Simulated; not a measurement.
AlGa5As6: phonon calculation

The run: phonon calculation of AlGa5As6 (P-4m2, 12 atoms in the cell). Method and program: DFT PBE, scalar-relativistic, plane waves, PAW.

The structure was made by a generator, so it may or may not be a known phase. The run did not end well.

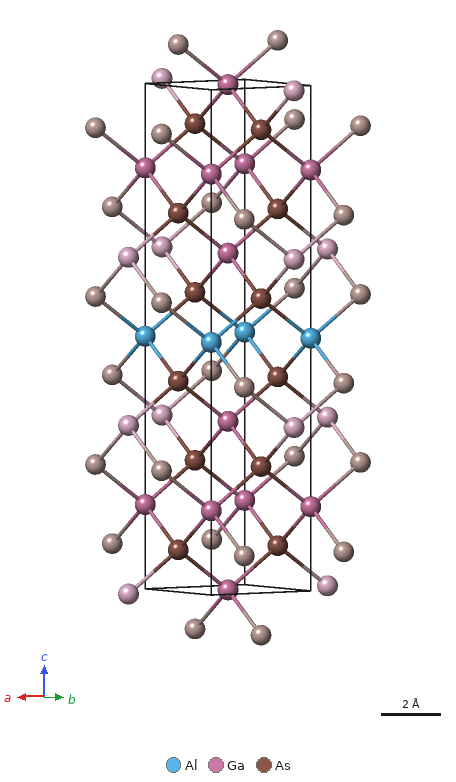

The structure (ball-and-stick view of the cell of the calculation, seen at an oblique angle; neighbours outside the cell are drawn fainter). An atom can appear more than once, as a periodic image.

**What the run reported**

| quantity | value |
| --- | --- |
| outcome | stopped at the time limit |
| space group (tolerance 0.01 Å) | P-4m2 (115) |
| hardware | 4 threads of Intel Xeon (Granite Rapids), 32 GiB of memory available, shared host |
| wall time | 14 min (CPU time 56 min) |
| peak memory | 5.6 GiB |

**Diagnosis**

The run was cut off by its time limit, so the output is incomplete.

**Input file**
```yaml
crystal:
  lattice:
    - [4.0614933, 0.0, 0.0]
    - [0.0, 4.0614933, 0.0]
    - [0.0, 0.0, 17.2192632]
  atoms:
    - { symbol: Al, position: [0.0, 0.0, 0.5] }
    - { symbol: Ga, position: [0.0, 0.0, 0.833172] }
    - { symbol: Ga, position: [0.5, 0.5, 0.0] }
    - { symbol: Ga, position: [0.0, 0.0, 0.166828] }
    - { symbol: Ga, position: [0.5, 0.5, 0.333593] }
    - { symbol: Ga, position: [0.5, 0.5, 0.666407] }
    - { symbol: As, position: [0.5, 0.0, 0.916585] }
    - { symbol: As, position: [0.0, 0.5, 0.083415] }
    - { symbol: As, position: [0.5, 0.0, 0.250197] }
    - { symbol: As, position: [0.0, 0.5, 0.417325] }
    - { symbol: As, position: [0.5, 0.0, 0.582675] }
    - { symbol: As, position: [0.0, 0.5, 0.749803] }
basis:
  ecutwfc: 420
kpoints:
  mp_grid: { grid: [10, 10, 2] }
hamiltonian:
  xc: pbe
scf:
  occupations: { method: fixed }
output:
  eigenvalues: true
phonons:
  method: dfpt
  dielectric: true
  rigid_motions: translations
```

Launched with:
```bash
dft run input.yaml --threads 4 --pin off --max-ram 8192MiB --backend cpu --events-out ev --progress --plain --runs-dir out
```

**Output**
```
Engine: dft, x86_64-unknown-linux-gnu
Pseudopotentials: kind: paw
Pseudopotential: Al, paw, valence charge 3, recommended cutoff 420 eV (normal), Al.paw
Pseudopotential: Ga, paw, valence charge 13, recommended cutoff 420 eV (normal), Ga.paw
Pseudopotential: As, paw, valence charge 15, recommended cutoff 420 eV (normal), As.paw
Functional definition: PBE
  parameter kappa = 0.804
  parameter beta = 0.06672455060314922
  exchange = pbe_x(kappa = kappa, mu = beta*pi^2/3)
  correlation = pbe_c(beta = beta)
Crystal: 12 atoms, lattice volume = 284.044 Å³
Basis set: ecut = 420 eV, 5561 PW (Γ), exchange–correlation on 60×60×240 points (8 copies of the dense FFT grid, shifted against one another)
Bands: 95, of which v1, the nominal top of the filled ones, is band 79 counted from 1 (78 counted from 0)
Symmetry: 8 space group operations
k-points: 104 of 200 (irreducible under 1 space group operation, time reversal used)
Non-local potential: Al, projectors of the file, l = 0: 2, l = 1: 2, l = 2: 1
Non-local potential: Ga, projectors of the file, l = 0: 2, l = 1: 2, l = 2: 3, l = 3: 1
Non-local potential: As, projectors of the file, l = 0: 2, l = 1: 2, l = 2: 3, l = 3: 1
PAW form: soft (Blöchl's): semilocal exchange-correlation on the pseudo side does not see the compensation charge
PAW one-centre angular grid: Al, 110 points (default); XC on 64 Gauss nodes
PAW one-centre angular grid: Ga, 590 points (default); XC on 64 Gauss nodes
PAW one-centre angular grid: As, 590 points (default); XC on 64 Gauss nodes
Initial density: superposition of atomic densities (neutral atoms: chi_scale 0, normalization atom), corrected by the library's trained network
Initial wavefunctions: pseudopotential atomic-orbital guess
Functional: x = pbe(κ = 0.804, μ = 0.2195149727645171), c = pbe(β = 0.06672455060314922)
SCF iter   1: F=—  HF=-48593.910716 eV  |F-HF|=—  |Δ(HF+E_count)|=         —  Δρ=1.84e-3  dr2=1.87e-2  ethr=1.77e-3  ⟨swp⟩=5.0  Hψ=30515  notcnv=0  defer=1322
preconditioner: auto → Resta (q_TF=auto, 2.474 Å⁻¹)  ε∞=3.5  [insulator: Δε(μ)=0.391 eV  Ē_g=13.764 eV  n_scr=84 (ndim 8)  ℏωp=21.8 eV  f_vac=0.084  ε∞_Penn≈3.5]
SCF iter   2: F=—  HF=-48593.902265 eV  |F-HF|=—  |Δ(HF+E_count)|=   8.45e-3  Δρ=1.02e-3  dr2=4.77e-3  ethr=1.18e-5  ⟨swp⟩=2.0  Hψ=16744  notcnv=0  defer=1456
SCF iter   3: F=—  HF=-48593.902088 eV  |F-HF|=—  |Δ(HF+E_count)|=   1.77e-4  Δρ=5.45e-4  dr2=1.09e-3  ethr=3.02e-6  ⟨swp⟩=2.0  Hψ=14181  notcnv=0  defer=1456
SCF iter   4: F=—  HF=-48593.901754 eV  |F-HF|=—  |Δ(HF+E_count)|=   3.34e-4  Δρ=1.97e-4  dr2=1.63e-4  ethr=6.88e-7  ⟨swp⟩=2.0  Hψ=14135  notcnv=0  defer=1445
SCF iter   5: F=—  HF=-48593.901888 eV  |F-HF|=—  |Δ(HF+E_count)|=   1.34e-4  Δρ=7.46e-5  dr2=1.52e-5  ethr=1.03e-7  ⟨swp⟩=2.0  Hψ=13973  notcnv=0  defer=1008
SCF iter   6: F=—  HF=-48593.901899 eV  |F-HF|=—  |Δ(HF+E_count)|=   1.15e-5  Δρ=3.37e-5  dr2=2.41e-5  ethr=9.65e-9  ⟨swp⟩=2.0  Hψ=17093  notcnv=0  defer=1003
SCF iter   7: F=—  HF=-48593.901897 eV  |F-HF|=—  |Δ(HF+E_count)|=   2.63e-6  Δρ=1.04e-5  dr2=2.96e-7  ethr=9.65e-9  ⟨swp⟩=2.0  Hψ=13953  notcnv=0  defer=1003
SCF iter   8: F=—  HF=-48593.901963 eV  |F-HF|=—  |Δ(HF+E_count)|=   6.63e-5  Δρ=3.86e-6  dr2=5.50e-8  ethr=1.87e-10  ⟨swp⟩=2.0  Hψ=17093  notcnv=0  defer=1003
SCF iter   9: F=—  HF=-48593.901963 eV  |F-HF|=—  |Δ(HF+E_count)|=   6.75e-8  Δρ=8.72e-7  dr2=2.00e-9  ethr=3.48e-11  ⟨swp⟩=2.0  Hψ=17093  notcnv=0  defer=1003
SCF iter  10: F=—  HF=-48593.901963 eV  |F-HF|=—  |Δ(HF+E_count)|=   4.07e-9  Δρ=4.30e-7  dr2=4.67e-10  ethr=1.27e-12  ⟨swp⟩=2.0  Hψ=13973  notcnv=0  defer=1003
SCF iter  11: F=-48593.901963 eV  HF=-48593.901963 eV  |F-HF|=2.55e-10  |Δ(HF+E_count)|=  8.95e-10  Δρ=1.78e-7  dr2=9.27e-11  ethr=1.00e-12  ⟨swp⟩=10.7  Hψ=63973  notcnv=0
SCF 1 converged in 11 iterations: F = -48593.901963 eV  dr2 = 9.27e-11
  greatest PAW one-centre occupation: 0.999 electrons in one spin orbital (limit 2), on the As atom at site 6 (counted from 0), in its partial waves of l = 2
```

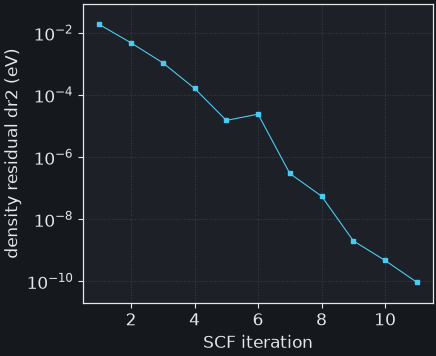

Convergence of the self-consistent field: density residual dr2 against the SCF iteration. The run ended after 11 iterations.

```
DFPT response loops at Γ: preconditioner auto → Resta (q_TF=auto, 2.474 Å⁻¹)  ε∞=12.2 (no band partly filled); β = 1.00, the filter's whole step (`scf.mixing.beta` (0.50) is not read by the response loops at its default; to damp them type it under 1.00, their step now; it binds the ground state too); Broyden in place of MSR1
the response loops of the zone centre start from zero, take more passes and end by a threshold: the memory limit or budget leaves too little room for the subspace of the ground state's own states beside the solves, or none could be made (phonons.method)
```
